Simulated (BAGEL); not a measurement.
# C2H4SSi (SMILES [SiH3]C#CS) at HF/3-21G (density fitting with qzvpp-jkfit)

Aim: the vertical singlet–triplet gap of C2H4SSi at HF/3-21G (density fitting with qzvpp-jkfit), from 2 runs. 

The calculation is run with BAGEL 1.2.2.

## Step 1: The system as given

The species is C2H4SSi (8 atoms), meant as a singlet with charge 0. SMILES: `[SiH3]C#CS`. The coordinates come from a PBE0-D4/def2-TZVP relaxation.

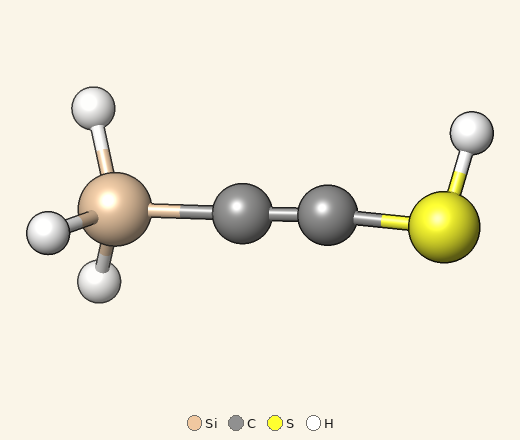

The structure, seen from a chosen angle (silicon light orange, carbon grey, sulfur yellow, hydrogen white).

## Step 2: A single-point energy at HF/3-21G (density fitting with qzvpp-jkfit)

job.json

```json
{ "bagel" : [

{
  "title" : "molecule",
  "basis" : "3-21g",
  "df_basis" : "qzvpp-jkfit",
  "angstrom" : true,
  "geometry" : [
    { "atom" : "Si", "xyz" : [      -0.315300,       1.472200,      -0.615100 ] },
    { "atom" : "C", "xyz" : [      -0.112800,      -0.194000,       0.079300 ] },
    { "atom" : "C", "xyz" : [       0.040500,      -1.305700,       0.541200 ] },
    { "atom" : "S", "xyz" : [       0.116100,      -2.848300,       1.189600 ] },
    { "atom" : "H", "xyz" : [      -1.151000,       1.412300,      -1.840200 ] },
    { "atom" : "H", "xyz" : [      -0.967800,       2.361000,       0.378600 ] },
    { "atom" : "H", "xyz" : [       1.025200,       2.010600,      -0.955600 ] },
    { "atom" : "H", "xyz" : [       1.457300,      -2.965300,       1.166400 ] }
  ]
},

{
  "title" : "hf"
},

{
  "title" : "print",
  "file" : "orbitals.molden",
  "orbitals" : true
}

]}
```

Launch:

```
$ BAGEL_NUM_THREADS=1 BAGEL job.json > job.out
```

Output:

```text
* using 1 threads per process

  ===============================================================
  ===============================================================

  *** Geometry ***

  { "atom" : "Si", "xyz" : [     -0.595831,      2.782055,     -1.162371 ] },
  { "atom" : "C", "xyz" : [     -0.213161,     -0.366607,      0.149855 ] },
  { "atom" : "C", "xyz" : [      0.076534,     -2.467415,      1.022720 ] },
  { "atom" : "S", "xyz" : [      0.219397,     -5.382507,      2.248018 ] },
  { "atom" : "H", "xyz" : [     -2.175075,      2.668860,     -3.477474 ] },
  { "atom" : "H", "xyz" : [     -1.828877,      4.461643,      0.715450 ] },
  { "atom" : "H", "xyz" : [      1.937347,      3.799483,     -1.805822 ] },
  { "atom" : "H", "xyz" : [      2.753898,     -5.603605,      2.204177 ] },

  Number of auxiliary basis functions:      478

  Since a DF basis is specified, we compute 2- and 3-index integrals:
    o Being stored without compression. Storage requirement is 0.010 GB

  Number of basis functions:       52
  Number of electrons      :       46

    * METHOD: MOLECULE                             0.15

  *** RHF ***

  === Nuclear Repulsion ===
   164.7210868156

      * DIIS with orbital gradients will be used.

  === RHF iteration (3-21g) ===
      0       -760.43980321          0.01368111           0.03
      1       -760.50088186          0.00643669           0.03
      2       -760.51048554          0.00248260           0.03
      3       -760.51225233          0.00075163           0.03
      4       -760.51241829          0.00014531           0.03
      5       -760.51243262          0.00005548           0.03
      6       -760.51243549          0.00002601           0.03
      7       -760.51243629          0.00001221           0.03
      8       -760.51243647          0.00000332           0.03
      9       -760.51243648          0.00000119           0.03
     10       -760.51243649          0.00000053           0.03
     11       -760.51243649          0.00000009           0.03
     12       -760.51243649          0.00000004           0.03
     13       -760.51243649          0.00000002           0.03
     14       -760.51243649          0.00000001           0.03
    * SCF iteration converged.

    * Permanent dipole moment:
           (   -0.483008,    -0.027946,     0.038283) a.u.

    * METHOD: HF                                   0.57

    * METHOD: PRINT                                0.00

  ===============================================================
```

Wall time 0.94 s (1 thread of Intel Xeon Platinum 8488C (Sapphire Rapids), shared host).

## Step 3: The triplet at the same level

Edit job.json of step 2 so:

```diff
@@ -20,3 +20,4 @@
 {
-  "title" : "hf"
+  "title" : "uhf",
+  "nopen" : 2
 },
```

Launch:

```
$ BAGEL_NUM_THREADS=1 BAGEL job.json > job.out
```

Output:

```text
* using 1 threads per process

  ===============================================================
  ===============================================================

  *** Geometry ***

  { "atom" : "Si", "xyz" : [     -0.595831,      2.782055,     -1.162371 ] },
  { "atom" : "C", "xyz" : [     -0.213161,     -0.366607,      0.149855 ] },
  { "atom" : "C", "xyz" : [      0.076534,     -2.467415,      1.022720 ] },
  { "atom" : "S", "xyz" : [      0.219397,     -5.382507,      2.248018 ] },
  { "atom" : "H", "xyz" : [     -2.175075,      2.668860,     -3.477474 ] },
  { "atom" : "H", "xyz" : [     -1.828877,      4.461643,      0.715450 ] },
  { "atom" : "H", "xyz" : [      1.937347,      3.799483,     -1.805822 ] },
  { "atom" : "H", "xyz" : [      2.753898,     -5.603605,      2.204177 ] },

  Number of auxiliary basis functions:      478

  Since a DF basis is specified, we compute 2- and 3-index integrals:
    o Being stored without compression. Storage requirement is 0.010 GB

  Number of basis functions:       52
  Number of electrons      :       46

    * METHOD: MOLECULE                             0.22

  *** Open-shell HF ***

  === Nuclear Repulsion ===
   164.7210868156

      * DIIS with orbital gradients will be used.

  === UHF iteration (3-21g) ===
      0       -760.21674856          0.03004568           0.07
      1       -760.28882007          0.01818381           0.06
      2       -760.31010852          0.01278948           0.06
      3       -760.32525315          0.00212735           0.06
      4       -760.32866460          0.00146735           0.06
      5       -760.33128726          0.00113441           0.06
      6       -760.33353593          0.00046713           0.06
      7       -760.33388590          0.00022039           0.06
      8       -760.33399823          0.00017064           0.06
      9       -760.33407053          0.00011884           0.06
     10       -760.33409513          0.00008410           0.06
     11       -760.33410580          0.00003633           0.06
     12       -760.33410695          0.00001894           0.06
     13       -760.33410747          0.00001046           0.06
     14       -760.33410766          0.00000545           0.06
     15       -760.33410772          0.00000424           0.06
     16       -760.33410775          0.00000338           0.06
     17       -760.33410776          0.00000333           0.06
     18       -760.33410777          0.00000341           0.06
     19       -760.33410776          0.00000313           0.06
     20       -760.33410774          0.00000255           0.06
     21       -760.33410773          0.00000204           0.06
     22       -760.33410773          0.00000132           0.06
     23       -760.33410773          0.00000091           0.06
     24       -760.33410772          0.00000063           0.06
     25       -760.33410772          0.00000036           0.06
     26       -760.33410772          0.00000026           0.06
     27       -760.33410772          0.00000019           0.06
     28       -760.33410772          0.00000013           0.06
     29       -760.33410772          0.00000012           0.06
     30       -760.33410772          0.00000012           0.06
     31       -760.33410772          0.00000009           0.06
     32       -760.33410772          0.00000005           0.06
     33       -760.33410772          0.00000004           0.06
     34       -760.33410772          0.00000004           0.06
     35       -760.33410772          0.00000004           0.06
     36       -760.33410772          0.00000003           0.06
     37       -760.33410772          0.00000002           0.06
     38       -760.33410772          0.00000002           0.06
     39       -760.33410772          0.00000002           0.06
     40       -760.33410772          0.00000002           0.06
     41       -760.33410772          0.00000002           0.06
     42       -760.33410772          0.00000002           0.06
     43       -760.33410772          0.00000002           0.06
     44       -760.33410772          0.00000002           0.06
     45       -760.33410772          0.00000002           0.06
     46       -760.33410772          0.00000002           0.06
     47       -760.33410772          0.00000002           0.06
     48       -760.33410772          0.00000002           0.06
     49       -760.33410772          0.00000002           0.06
     50       -760.33410772          0.00000001           0.06
     51       -760.33410772          0.00000001           0.06
     52       -760.33410772          0.00000001           0.06
     53       -760.33410772          0.00000001           0.06
    * SCF iteration converged.

    * S^2 (UHF) is 2.0224

    * Permanent dipole moment:
           (   -0.312202,     0.284915,    -0.108780) a.u.

    * METHOD: UHF                                  3.40

    * METHOD: PRINT                                0.01

  ===============================================================
```

It took 3.9 s on 1 thread of Intel Xeon Platinum 8488C (Sapphire Rapids), shared host.

## Step 4: Outcome

At HF/3-21G (density fitting with qzvpp-jkfit):

| quantity | value |
| --- | --- |
| singlet: total energy | -760.51244 Eh |
| singlet: dipole moment | 1.23 D |
| singlet: HOMO energy | -9.57 eV |
| singlet: LUMO energy | 3.44 eV |
| singlet: HOMO–LUMO gap | 13.02 eV |
| triplet: total energy | -760.33411 Eh |
| triplet: dipole moment | 1.11 D |
| triplet: ⟨S²⟩ | 2.022 |
| vertical energy of the triplet above the singlet | 4.853 eV |

At this shape the triplet lies 4.85 eV (112 kcal/mol) above the singlet.
